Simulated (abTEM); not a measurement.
# Electron beams through RhTe along [100]

RhTe, hexagonal, space group P6₃/mmc (No. 194); a = 3.478 Å and c = 7.650 Å. A parallel beam of 100 keV electrons enters along [100]; the intensities behind ever thicker crystals come from a multislice simulation (abTEM), averaged over 3 snapshots of vibrating atoms. Each diffracted beam stands for itself alone; its equivalents by symmetry are as strong.

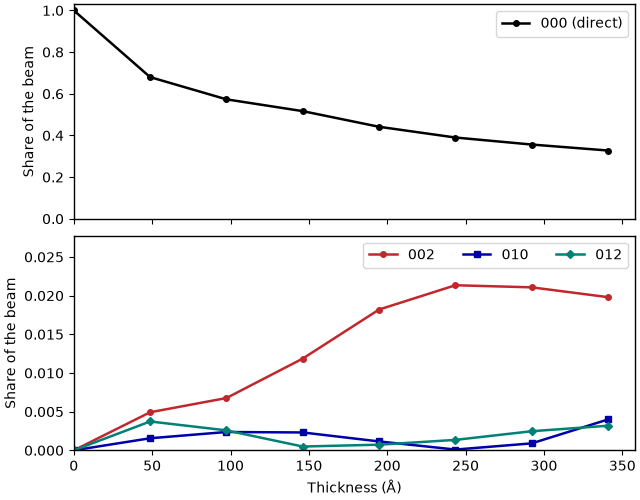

The direct beam weakens to 33 % at 341 Å without turning back within this range. The strongest diffracted beam, 002, reaches 2.1 % at 244 Å. The run says nothing on whether this crystal structure is the stable one.

Measured cost: 4.1 min on 1 thread of Arm Neoverse N1, shared host (abTEM, diffraction pattern, TeRh).
